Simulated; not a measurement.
Molecular dynamics, with input and output: CH₄FO (part 1 of 3)

System: CH₄FO, multiplicity 2.
Method: UKS PBE-D4/def2-SVP.

It belongs to a series of runs on one base structure; here: dynamics from the highest image of the converged band.

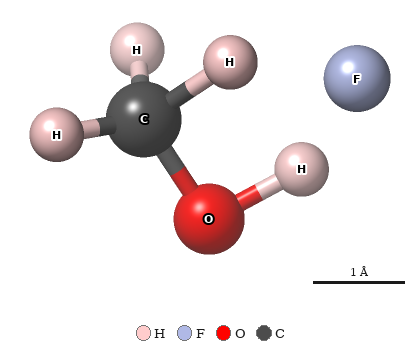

Fig. 1: The structure as given in the input (ball-and-stick view, seen at a tilt).

**Input file**
```yaml
crystal:
  periodic: [false, false, false]
  atoms:
    - { symbol: H, position_ang: [-0.587534, -1.027098, -0.303156] }
    - { symbol: F, position_ang: [0.052154, -1.641607, 0.591076] }
    - { symbol: O, position_ang: [-0.913151, 0.019037, -0.671299] }
    - { symbol: C, position_ang: [0.102444, 0.664082, -0.079496] }
    - { symbol: H, position_ang: [0.321494, -0.236846, 0.77425] }
    - { symbol: H, position_ang: [-0.096695, 1.713964, 0.21762] }
    - { symbol: H, position_ang: [1.121289, 0.508367, -0.529094] }
magnetization:
  spin_polarized: true
  initial_magnetization: 1
basis:
  gaussian: { orbitals: def2-SVP }
hamiltonian:
  xc: pbe
  dispersion: d4
md:
  timestep: 0.5
  n_steps: 200
  ensemble: nve
  temperature: 100.0
  initial_velocities: maxwell_boltzmann
  seed: 4902
```

Run as:
```bash
dft run input.yaml --threads 2 --pin off --max-ram 3072MiB --backend cpu --events-out ev --progress --plain --runs-dir out
```

**Output**
```
Engine: dft, x86_64-unknown-linux-gnu
Functional definition: PBE
  parameter kappa = 0.804
  parameter beta = 0.06672455060314922
  exchange = pbe_x(kappa = kappa, mu = beta*pi^2/3)
  correlation = pbe_c(beta = beta)
681 factors; their error is unknown
mean field evaluation 1: about -5849.0096 eV, gradient 3.0e1 eV
mean field evaluation 2: about -5845.0640 eV, gradient 4.3e1 eV
mean field evaluation 4: about -5852.4983 eV, gradient 3.6e0 eV
mean field evaluation 8: about -5852.5166 eV, gradient 1.2e-1 eV
mean field evaluation 16: about -5852.5167 eV, gradient 2.0e-5 eV
mean field -5852.51669215 eV, -215.0760214583 hartree, gradient 2.0e-5 eV, S^2 0.751408; 0 other end points of the search recorded, 0 dependent functions left out
the calculation of the forces begins
reference -5852.51671371 eV, -215.0760222506 hartree; 14, 13 occupied and 48, 49 virtual orbitals, 681 factors
md step     0: t =     0.00 fs  T =   100.0 K  F+E_penalty+E_count = -5852.57633835 eV  E_kin = 0.064630 eV  conserved = -5852.51170835 eV  (28 SCF iters)
these checks for a lower state are left out or cut short: starts, cluster_reference, orbital_swaps, neighbouring_geometries, increment
681 factors; their error is unknown
mean field -5852.51601751 eV, -215.0759966655 hartree, gradient 7.7e-6 eV, S^2 0.751396; 0 other end points of the search recorded, 0 dependent functions left out
the calculation of the forces begins
reference -5852.51603910 eV, -215.0759974589 hartree; 14, 13 occupied and 48, 49 virtual orbitals, 681 factors
md step     1: t =     0.50 fs  T =    99.1 K  F+E_penalty+E_count = -5852.57573808 eV  E_kin = 0.064046 eV  conserved = -5852.51169203 eV  (33 SCF iters)
[... from here on the SCF iterations and repeated set-up lines of each step are left out, up to the last step ...]
md step     2: t =     1.00 fs  T =    96.0 K  F+E_penalty+E_count = -5852.57368340 eV  E_kin = 0.062025 eV  conserved = -5852.51165842 eV  (33 SCF iters)
md step     3: t =     1.50 fs  T =    91.4 K  F+E_penalty+E_count = -5852.57067410 eV  E_kin = 0.059061 eV  conserved = -5852.51161314 eV  (33 SCF iters)
md step     4: t =     2.00 fs  T =    86.4 K  F+E_penalty+E_count = -5852.56739589 eV  E_kin = 0.055832 eV  conserved = -5852.51156434 eV  (33 SCF iters)
md step     5: t =     2.50 fs  T =    82.1 K  F+E_penalty+E_count = -5852.56459358 eV  E_kin = 0.053073 eV  conserved = -5852.51152030 eV  (33 SCF iters)
md step     6: t =     3.00 fs  T =    79.6 K  F+E_penalty+E_count = -5852.56294204 eV  E_kin = 0.051455 eV  conserved = -5852.51148681 eV  (34 SCF iters)
md step     7: t =     3.50 fs  T =    79.7 K  F+E_penalty+E_count = -5852.56295679 eV  E_kin = 0.051492 eV  conserved = -5852.51146507 eV  (33 SCF iters)
md step     8: t =     4.00 fs  T =    82.8 K  F+E_penalty+E_count = -5852.56497485 eV  E_kin = 0.053523 eV  conserved = -5852.51145144 eV  (34 SCF iters)
md step     9: t =     4.50 fs  T =    89.4 K  F+E_penalty+E_count = -5852.56921058 eV  E_kin = 0.057772 eV  conserved = -5852.51143902 eV  (34 SCF iters)
md step    10: t =     5.00 fs  T =    99.7 K  F+E_penalty+E_count = -5852.57586277 eV  E_kin = 0.064442 eV  conserved = -5852.51142045 eV  (33 SCF iters)
md step    11: t =     5.50 fs  T =   114.3 K  F+E_penalty+E_count = -5852.58523070 eV  E_kin = 0.073840 eV  conserved = -5852.51139071 eV  (34 SCF iters)
md step    12: t =     6.00 fs  T =   133.8 K  F+E_penalty+E_count = -5852.59779612 eV  E_kin = 0.086447 eV  conserved = -5852.51134900 eV  (34 SCF iters)
md step    13: t =     6.50 fs  T =   159.3 K  F+E_penalty+E_count = -5852.61424237 eV  E_kin = 0.102943 eV  conserved = -5852.51129974 eV  (34 SCF iters)
md step    14: t =     7.00 fs  T =   192.1 K  F+E_penalty+E_count = -5852.63539890 eV  E_kin = 0.124147 eV  conserved = -5852.51125162 eV  (33 SCF iters)
md step    15: t =     7.50 fs  T =   233.5 K  F+E_penalty+E_count = -5852.66212004 eV  E_kin = 0.150903 eV  conserved = -5852.51121681 eV  (33 SCF iters)
md step    16: t =     8.00 fs  T =   284.6 K  F+E_penalty+E_count = -5852.69511624 eV  E_kin = 0.183907 eV  conserved = -5852.51120934 eV  (29 SCF iters)
md step    17: t =     8.50 fs  T =   345.9 K  F+E_penalty+E_count = -5852.73476649 eV  E_kin = 0.223524 eV  conserved = -5852.51124265 eV  (33 SCF iters)
md step    18: t =     9.00 fs  T =   417.2 K  F+E_penalty+E_count = -5852.78094595 eV  E_kin = 0.269617 eV  conserved = -5852.51132884 eV  (33 SCF iters)
md step    19: t =     9.50 fs  T =   497.3 K  F+E_penalty+E_count = -5852.83288059 eV  E_kin = 0.321398 eV  conserved = -5852.51148268 eV  (32 SCF iters)
md step    20: t =    10.00 fs  T =   583.7 K  F+E_penalty+E_count = -5852.88896486 eV  E_kin = 0.377227 eV  conserved = -5852.51173824 eV  (32 SCF iters)
md step    21: t =    10.50 fs  T =   671.7 K  F+E_penalty+E_count = -5852.94631092 eV  E_kin = 0.434136 eV  conserved = -5852.51217539 eV  (32 SCF iters)
md step    22: t =    11.00 fs  T =   753.1 K  F+E_penalty+E_count = -5852.99966433 eV  E_kin = 0.486728 eV  conserved = -5852.51293594 eV  (31 SCF iters, 3 dispersion substeps)
md step    23: t =    11.50 fs  T =   813.0 K  F+E_penalty+E_count = -5853.03960511 eV  E_kin = 0.525467 eV  conserved = -5852.51413795 eV  (31 SCF iters, 3 dispersion substeps)
md step    24: t =    12.00 fs  T =   829.2 K  F+E_penalty+E_count = -5853.05150651 eV  E_kin = 0.535937 eV  conserved = -5852.51556921 eV  (30 SCF iters, 3 dispersion substeps)
md step    25: t =    12.50 fs  T =   779.1 K  F+E_penalty+E_count = -5853.01976735 eV  E_kin = 0.503526 eV  conserved = -5852.51624116 eV  (31 SCF iters, 3 dispersion substeps)
md step    26: t =    13.00 fs  T =   662.5 K  F+E_penalty+E_count = -5852.94278721 eV  E_kin = 0.428179 eV  conserved = -5852.51460830 eV  (29 SCF iters, 3 dispersion substeps)
md step    27: t =    13.50 fs  T =   529.6 K  F+E_penalty+E_count = -5852.85298731 eV  E_kin = 0.342299 eV  conserved = -5852.51068871 eV  (29 SCF iters, 3 dispersion substeps)
md step    28: t =    14.00 fs  T =   469.7 K  F+E_penalty+E_count = -5852.81163080 eV  E_kin = 0.303574 eV  conserved = -5852.50805664 eV  (30 SCF iters, 3 dispersion substeps)
md step    29: t =    14.50 fs  T =   536.9 K  F+E_penalty+E_count = -5852.85704425 eV  E_kin = 0.347018 eV  conserved = -5852.51002592 eV  (30 SCF iters, 3 dispersion substeps)
md step    30: t =    15.00 fs  T =   690.3 K  F+E_penalty+E_count = -5852.96051197 eV  E_kin = 0.446144 eV  conserved = -5852.51436836 eV  (30 SCF iters, 3 dispersion substeps)
md step    31: t =    15.50 fs  T =   834.2 K  F+E_penalty+E_count = -5853.05605819 eV  E_kin = 0.539174 eV  conserved = -5852.51688382 eV  (30 SCF iters, 3 dispersion substeps)
md step    32: t =    16.00 fs  T =   902.2 K  F+E_penalty+E_count = -5853.09971463 eV  E_kin = 0.583074 eV  conserved = -5852.51664014 eV  (28 SCF iters, 3 dispersion substeps)
md step    33: t =    16.50 fs  T =   885.7 K  F+E_penalty+E_count = -5853.08747511 eV  E_kin = 0.572422 eV  conserved = -5852.51505298 eV  (30 SCF iters, 3 dispersion substeps)
md step    34: t =    17.00 fs  T =   811.5 K  F+E_penalty+E_count = -5853.03790785 eV  E_kin = 0.524486 eV  conserved = -5852.51342212 eV  (31 SCF iters, 3 dispersion substeps)
md step    35: t =    17.50 fs  T =   712.8 K  F+E_penalty+E_count = -5852.97295885 eV  E_kin = 0.460696 eV  conserved = -5852.51226319 eV  (27 SCF iters, 3 dispersion substeps)
md step    36: t =    18.00 fs  T =   615.1 K  F+E_penalty+E_count = -5852.90912414 eV  E_kin = 0.397520 eV  conserved = -5852.51160375 eV  (30 SCF iters, 3 dispersion substeps)
md step    37: t =    18.50 fs  T =   533.5 K  F+E_penalty+E_count = -5852.85612403 eV  E_kin = 0.344826 eV  conserved = -5852.51129759 eV  (31 SCF iters, 3 dispersion substeps)
md step    38: t =    19.00 fs  T =   475.7 K  F+E_penalty+E_count = -5852.81863897 eV  E_kin = 0.307471 eV  conserved = -5852.51116796 eV  (31 SCF iters, 3 dispersion substeps)
md step    39: t =    19.50 fs  T =   445.2 K  F+E_penalty+E_count = -5852.79879627 eV  E_kin = 0.287738 eV  conserved = -5852.51105842 eV  (30 SCF iters, 3 dispersion substeps)
md step    40: t =    20.00 fs  T =   444.9 K  F+E_penalty+E_count = -5852.79844628 eV  E_kin = 0.287569 eV  conserved = -5852.51087708 eV  (30 SCF iters, 3 dispersion substeps)
md step    41: t =    20.50 fs  T =   479.4 K  F+E_penalty+E_count = -5852.82046470 eV  E_kin = 0.309811 eV  conserved = -5852.51065363 eV  (31 SCF iters, 3 dispersion substeps)
md step    42: t =    21.00 fs  T =   553.4 K  F+E_penalty+E_count = -5852.86820774 eV  E_kin = 0.357634 eV  conserved = -5852.51057424 eV  (31 SCF iters, 3 dispersion substeps)
md step    43: t =    21.50 fs  T =   668.0 K  F+E_penalty+E_count = -5852.94268823 eV  E_kin = 0.431754 eV  conserved = -5852.51093469 eV  (30 SCF iters, 3 dispersion substeps)
md step    44: t =    22.00 fs  T =   814.3 K  F+E_penalty+E_count = -5853.03827451 eV  E_kin = 0.526258 eV  conserved = -5852.51201662 eV  (30 SCF iters, 3 dispersion substeps)
md step    45: t =    22.50 fs  T =   966.8 K  F+E_penalty+E_count = -5853.13882613 eV  E_kin = 0.624865 eV  conserved = -5852.51396069 eV  (30 SCF iters, 3 dispersion substeps)
md step    46: t =    23.00 fs  T =  1082.8 K  F+E_penalty+E_count = -5853.21637771 eV  E_kin = 0.699788 eV  conserved = -5852.51658964 eV  (30 SCF iters, 3 dispersion substeps)
md step    47: t =    23.50 fs  T =  1108.5 K  F+E_penalty+E_count = -5853.23538934 eV  E_kin = 0.716437 eV  conserved = -5852.51895272 eV  (30 SCF iters, 3 dispersion substeps)
md step    48: t =    24.00 fs  T =  1006.1 K  F+E_penalty+E_count = -5853.16906649 eV  E_kin = 0.650273 eV  conserved = -5852.51879308 eV  (30 SCF iters, 3 dispersion substeps)
md step    49: t =    24.50 fs  T =   802.3 K  F+E_penalty+E_count = -5853.03246326 eV  E_kin = 0.518527 eV  conserved = -5852.51393595 eV  (30 SCF iters, 3 dispersion substeps)
md step    50: t =    25.00 fs  T =   618.8 K  F+E_penalty+E_count = -5852.90713526 eV  E_kin = 0.399950 eV  conserved = -5852.50718557 eV  (29 SCF iters, 3 dispersion substeps)
md step    51: t =    25.50 fs  T =   598.7 K  F+E_penalty+E_count = -5852.89328046 eV  E_kin = 0.386960 eV  conserved = -5852.50632000 eV  (29 SCF iters, 3 dispersion substeps)
md step    52: t =    26.00 fs  T =   760.0 K  F+E_penalty+E_count = -5853.00354495 eV  E_kin = 0.491206 eV  conserved = -5852.51233930 eV  (29 SCF iters, 3 dispersion substeps)
md step    53: t =    26.50 fs  T =   978.0 K  F+E_penalty+E_count = -5853.14985733 eV  E_kin = 0.632093 eV  conserved = -5852.51776470 eV  (28 SCF iters, 3 dispersion substeps)
md step    54: t =    27.00 fs  T =  1122.1 K  F+E_penalty+E_count = -5853.24390645 eV  E_kin = 0.725198 eV  conserved = -5852.51870889 eV  (30 SCF iters, 3 dispersion substeps)
md step    55: t =    27.50 fs  T =  1148.0 K  F+E_penalty+E_count = -5853.25885863 eV  E_kin = 0.741932 eV  conserved = -5852.51692683 eV  (30 SCF iters, 3 dispersion substeps)
md step    56: t =    28.00 fs  T =  1078.7 K  F+E_penalty+E_count = -5853.21192779 eV  E_kin = 0.697178 eV  conserved = -5852.51474983 eV  (30 SCF iters, 3 dispersion substeps)
md step    57: t =    28.50 fs  T =   956.5 K  F+E_penalty+E_count = -5853.13128930 eV  E_kin = 0.618201 eV  conserved = -5852.51308804 eV  (31 SCF iters, 3 dispersion substeps)
md step    58: t =    29.00 fs  T =   817.9 K  F+E_penalty+E_count = -5853.04055896 eV  E_kin = 0.528610 eV  conserved = -5852.51194921 eV  (31 SCF iters, 3 dispersion substeps)
md step    59: t =    29.50 fs  T =   689.7 K  F+E_penalty+E_count = -5852.95690760 eV  E_kin = 0.445778 eV  conserved = -5852.51112987 eV  (30 SCF iters, 3 dispersion substeps)
md step    60: t =    30.00 fs  T =   592.0 K  F+E_penalty+E_count = -5852.89311762 eV  E_kin = 0.382586 eV  conserved = -5852.51053161 eV  (31 SCF iters, 3 dispersion substeps)
md step    61: t =    30.50 fs  T =   539.1 K  F+E_penalty+E_count = -5852.85861366 eV  E_kin = 0.348423 eV  conserved = -5852.51019030 eV  (30 SCF iters, 3 dispersion substeps)
md step    62: t =    31.00 fs  T =   539.4 K  F+E_penalty+E_count = -5852.85876969 eV  E_kin = 0.348599 eV  conserved = -5852.51017096 eV  (30 SCF iters, 3 dispersion substeps)
md step    63: t =    31.50 fs  T =   593.3 K  F+E_penalty+E_count = -5852.89390358 eV  E_kin = 0.383433 eV  conserved = -5852.51047012 eV  (31 SCF iters, 3 dispersion substeps)
md step    64: t =    32.00 fs  T =   693.6 K  F+E_penalty+E_count = -5852.95930732 eV  E_kin = 0.448273 eV  conserved = -5852.51103423 eV  (30 SCF iters, 3 dispersion substeps)
md step    65: t =    32.50 fs  T =   826.5 K  F+E_penalty+E_count = -5853.04606789 eV  E_kin = 0.534194 eV  conserved = -5852.51187354 eV  (30 SCF iters, 3 dispersion substeps)
md step    66: t =    33.00 fs  T =   971.6 K  F+E_penalty+E_count = -5853.14111073 eV  E_kin = 0.627965 eV  conserved = -5852.51314618 eV  (31 SCF iters, 3 dispersion substeps)
md step    67: t =    33.50 fs  T =  1099.1 K  F+E_penalty+E_count = -5853.22539044 eV  E_kin = 0.710323 eV  conserved = -5852.51506729 eV  (30 SCF iters, 3 dispersion substeps)
md step    68: t =    34.00 fs  T =  1167.2 K  F+E_penalty+E_count = -5853.27187448 eV  E_kin = 0.754394 eV  conserved = -5852.51748097 eV  (30 SCF iters, 3 dispersion substeps)
md step    69: t =    34.50 fs  T =  1130.8 K  F+E_penalty+E_count = -5853.24990464 eV  E_kin = 0.730848 eV  conserved = -5852.51905665 eV  (30 SCF iters, 3 dispersion substeps)
md step    70: t =    35.00 fs  T =   974.2 K  F+E_penalty+E_count = -5853.14668839 eV  E_kin = 0.629616 eV  conserved = -5852.51707263 eV  (30 SCF iters, 3 dispersion substeps)
md step    71: t =    35.50 fs  T =   763.9 K  F+E_penalty+E_count = -5853.00431899 eV  E_kin = 0.493723 eV  conserved = -5852.51059609 eV  (29 SCF iters, 3 dispersion substeps)
md step    72: t =    36.00 fs  T =   647.1 K  F+E_penalty+E_count = -5852.92374370 eV  E_kin = 0.418232 eV  conserved = -5852.50551161 eV  (27 SCF iters, 3 dispersion substeps)
md step    73: t =    36.50 fs  T =   726.1 K  F+E_penalty+E_count = -5852.97789875 eV  E_kin = 0.469294 eV  conserved = -5852.50860465 eV  (29 SCF iters, 3 dispersion substeps)
md step    74: t =    37.00 fs  T =   938.7 K  F+E_penalty+E_count = -5853.12248112 eV  E_kin = 0.606655 eV  conserved = -5852.51582640 eV  (30 SCF iters, 3 dispersion substeps)
md step    75: t =    37.50 fs  T =  1128.4 K  F+E_penalty+E_count = -5853.24877207 eV  E_kin = 0.729293 eV  conserved = -5852.51947929 eV  (30 SCF iters, 3 dispersion substeps)
md step    76: t =    38.00 fs  T =  1195.9 K  F+E_penalty+E_count = -5853.29146151 eV  E_kin = 0.772886 eV  conserved = -5852.51857569 eV  (30 SCF iters, 3 dispersion substeps)
md step    77: t =    38.50 fs  T =  1139.5 K  F+E_penalty+E_count = -5853.25229556 eV  E_kin = 0.736433 eV  conserved = -5852.51586283 eV  (30 SCF iters, 3 dispersion substeps)
md step    78: t =    39.00 fs  T =  1008.5 K  F+E_penalty+E_count = -5853.16514098 eV  E_kin = 0.651806 eV  conserved = -5852.51333517 eV  (30 SCF iters, 3 dispersion substeps)
md step    79: t =    39.50 fs  T =   856.8 K  F+E_penalty+E_count = -5853.06539299 eV  E_kin = 0.553739 eV  conserved = -5852.51165447 eV  (30 SCF iters, 3 dispersion substeps)
md step    80: t =    40.00 fs  T =   722.7 K  F+E_penalty+E_count = -5852.97787054 eV  E_kin = 0.467056 eV  conserved = -5852.51081410 eV  (31 SCF iters, 3 dispersion substeps)
md step    81: t =    40.50 fs  T =   626.6 K  F+E_penalty+E_count = -5852.91552674 eV  E_kin = 0.404964 eV  conserved = -5852.51056226 eV  (30 SCF iters, 3 dispersion substeps)
md step    82: t =    41.00 fs  T =   575.6 K  F+E_penalty+E_count = -5852.88257957 eV  E_kin = 0.371989 eV  conserved = -5852.51059100 eV  (32 SCF iters, 3 dispersion substeps)
md step    83: t =    41.50 fs  T =   569.7 K  F+E_penalty+E_count = -5852.87885416 eV  E_kin = 0.368182 eV  conserved = -5852.51067257 eV  (31 SCF iters, 3 dispersion substeps)
md step    84: t =    42.00 fs  T =   607.1 K  F+E_penalty+E_count = -5852.90312709 eV  E_kin = 0.392377 eV  conserved = -5852.51075014 eV  (31 SCF iters, 3 dispersion substeps)
md step    85: t =    42.50 fs  T =   685.6 K  F+E_penalty+E_count = -5852.95402644 eV  E_kin = 0.443073 eV  conserved = -5852.51095371 eV  (31 SCF iters, 3 dispersion substeps)
md step    86: t =    43.00 fs  T =   799.3 K  F+E_penalty+E_count = -5853.02818245 eV  E_kin = 0.516617 eV  conserved = -5852.51156595 eV  (30 SCF iters, 3 dispersion substeps)
md step    87: t =    43.50 fs  T =   933.4 K  F+E_penalty+E_count = -5853.11619914 eV  E_kin = 0.603246 eV  conserved = -5852.51295271 eV  (30 SCF iters, 3 dispersion substeps)
md step    88: t =    44.00 fs  T =  1055.9 K  F+E_penalty+E_count = -5853.19777729 eV  E_kin = 0.682419 eV  conserved = -5852.51535877 eV  (31 SCF iters, 3 dispersion substeps)
md step    89: t =    44.50 fs  T =  1115.9 K  F+E_penalty+E_count = -5853.23955461 eV  E_kin = 0.721219 eV  conserved = -5852.51833527 eV  (30 SCF iters, 3 dispersion substeps)
md step    90: t =    45.00 fs  T =  1059.3 K  F+E_penalty+E_count = -5853.20441885 eV  E_kin = 0.684614 eV  conserved = -5852.51980499 eV  (27 SCF iters, 3 dispersion substeps)
md step    91: t =    45.50 fs  T =   878.0 K  F+E_penalty+E_count = -5853.08389133 eV  E_kin = 0.567440 eV  conserved = -5852.51645153 eV  (29 SCF iters, 3 dispersion substeps)
md step    92: t =    46.00 fs  T =   668.9 K  F+E_penalty+E_count = -5852.94111139 eV  E_kin = 0.432280 eV  conserved = -5852.50883153 eV  (29 SCF iters, 3 dispersion substeps)
md step    93: t =    46.50 fs  T =   597.1 K  F+E_penalty+E_count = -5852.89142821 eV  E_kin = 0.385898 eV  conserved = -5852.50552984 eV  (29 SCF iters, 3 dispersion substeps)
md step    94: t =    47.00 fs  T =   728.0 K  F+E_penalty+E_count = -5852.98181879 eV  E_kin = 0.470499 eV  conserved = -5852.51131998 eV  (29 SCF iters, 3 dispersion substeps)
md step    95: t =    47.50 fs  T =   945.1 K  F+E_penalty+E_count = -5853.12911227 eV  E_kin = 0.610843 eV  conserved = -5852.51826954 eV  (29 SCF iters, 3 dispersion substeps)
md step    96: t =    48.00 fs  T =  1089.9 K  F+E_penalty+E_count = -5853.22422564 eV  E_kin = 0.704422 eV  conserved = -5852.51980399 eV  (29 SCF iters, 3 dispersion substeps)
md step    97: t =    48.50 fs  T =  1102.3 K  F+E_penalty+E_count = -5853.22983012 eV  E_kin = 0.712385 eV  conserved = -5852.51744540 eV  (29 SCF iters, 3 dispersion substeps)
md step    98: t =    49.00 fs  T =  1013.3 K  F+E_penalty+E_count = -5853.16942144 eV  E_kin = 0.654875 eV  conserved = -5852.51454637 eV  (29 SCF iters, 3 dispersion substeps)
md step    99: t =    49.50 fs  T =   879.2 K  F+E_penalty+E_count = -5853.08084521 eV  E_kin = 0.568238 eV  conserved = -5852.51260757 eV  (30 SCF iters, 3 dispersion substeps)
md step   100: t =    50.00 fs  T =   742.5 K  F+E_penalty+E_count = -5852.99154259 eV  E_kin = 0.479900 eV  conserved = -5852.51164309 eV  (29 SCF iters, 3 dispersion substeps)
md step   101: t =    50.50 fs  T =   626.2 K  F+E_penalty+E_count = -5852.91590502 eV  E_kin = 0.404703 eV  conserved = -5852.51120153 eV  (31 SCF iters, 3 dispersion substeps)
md step   102: t =    51.00 fs  T =   541.4 K  F+E_penalty+E_count = -5852.86080554 eV  E_kin = 0.349885 eV  conserved = -5852.51092094 eV  (31 SCF iters, 3 dispersion substeps)
md step   103: t =    51.50 fs  T =   495.1 K  F+E_penalty+E_count = -5852.83064305 eV  E_kin = 0.319979 eV  conserved = -5852.51066389 eV  (31 SCF iters, 3 dispersion substeps)
md step   104: t =    52.00 fs  T =   493.4 K  F+E_penalty+E_count = -5852.82935285 eV  E_kin = 0.318882 eV  conserved = -5852.51047121 eV  (32 SCF iters, 3 dispersion substeps)
md step   105: t =    52.50 fs  T =   540.4 K  F+E_penalty+E_count = -5852.85977771 eV  E_kin = 0.349279 eV  conserved = -5852.51049859 eV  (32 SCF iters, 3 dispersion substeps)
```

The PBE-D4/def2-SVP dynamics run behind this (7 atoms in its input) took 1.9 min (wall time) on 2 threads of AMD EPYC 9R14 (Zen 4), with a peak memory of 0.13 GiB. The host was shared with other jobs. The program was a development build.
